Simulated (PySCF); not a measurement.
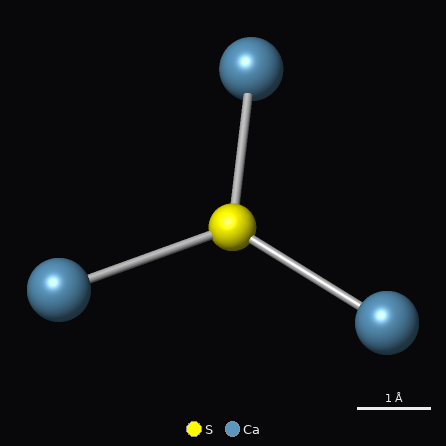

A ball-and-stick model of a molecule.

The species has charge +1 and is a spin quartet. The geometry was computed by an optimisation with PBE0/def2-SVP.

Description:

Formula Ca₃S⁺. This geometry has D3h symmetry. It is an open-shell species. All atoms lie on one plane. Coordination: 1 S trigonal planar.

More results for the same structure follow; atom numbers are the same in all pictures, views and colours differ.

Geometry

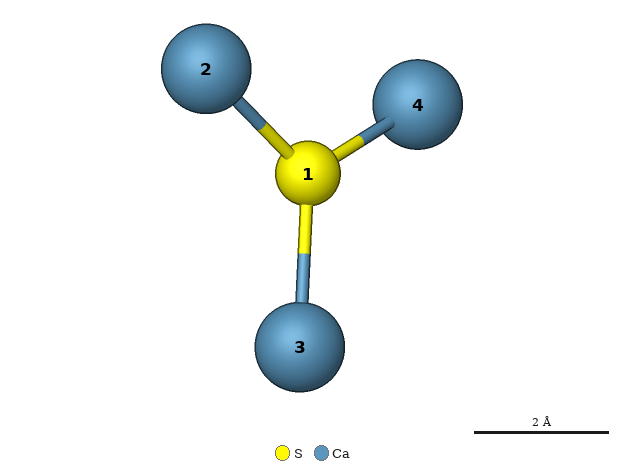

Atoms carry their numbers in the input.

Give these bond angles: Ca2–S1–Ca3.

| angle | degrees |
| --- | --- |
| Ca2–S1–Ca3 | 120.0 |

Electronic properties

Level of theory: UKS-based PBE0, S def2-SVP, Ca def2-SVP; non-relativistic; density fitting (PySCF 2.14.0).

Question: Estimate the harmonic zero-point energy.

Answer: 5.8 kJ/mol.

Question: Estimate the mean static polarisability.

Answer: 329.7 bohr³.

Question: Estimate the HOMO energy (Kohn–Sham orbital).

Answer: −7.13 eV.

Question: Estimate the ⟨S²⟩ of the determinant.

Answer: 3.750.

Vibrations

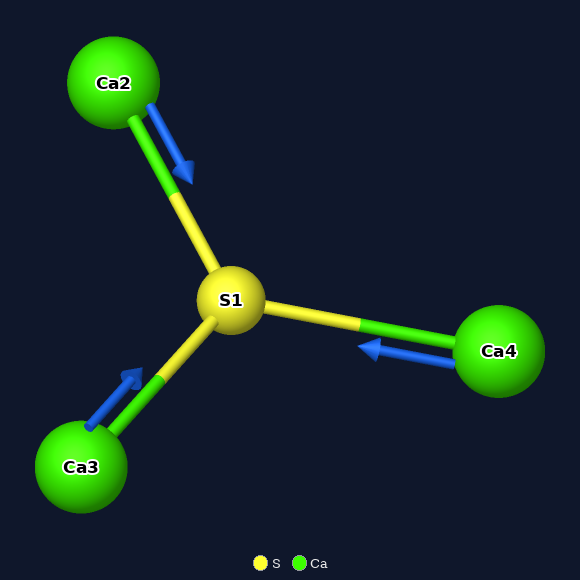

The arrows show one normal mode. Harmonic vibrations computed with UKS-based PBE0, S def2-SVP, Ca def2-SVP; non-relativistic; density fitting (PySCF 2.14.0) at a stationary point of the same level.

Question: Describe the motion.

Answer: Mostly in-phase stretching of 3 Ca–S bonds.

Question: At what wavenumber does it lie?

Answer: 209 cm⁻¹, symmetry a1' in D3h, infrared intensity 0.0 km/mol; it is mode 4 of 6 counted from the lowest.

Charges

The questions are on Mulliken charges. Properties computed with UKS-based PBE0, S def2-SVP, Ca def2-SVP; non-relativistic; density fitting (PySCF 2.14.0).

Give the Mulliken charges atom by atom.

```json
{"atom": "S1", "value (e)": "−0.83"}
{"atom": "Ca2", "value (e)": "0.61"}
{"atom": "Ca3", "value (e)": "0.61"}
{"atom": "Ca4", "value (e)": "0.61"}
```

This isn't the lowest structure that the search found: a doublet minimum of Cs symmetry lies 38 kJ/mol lower at the level of the geometry. Mulliken values depend strongly on the basis set and can even reverse the polarity of a bond.

Timing: one of the runs behind this, made with PySCF (4 atoms in its input), took 35 s on 2 threads of AMD EPYC 7R43 (Zen 3). The host was shared with other jobs.
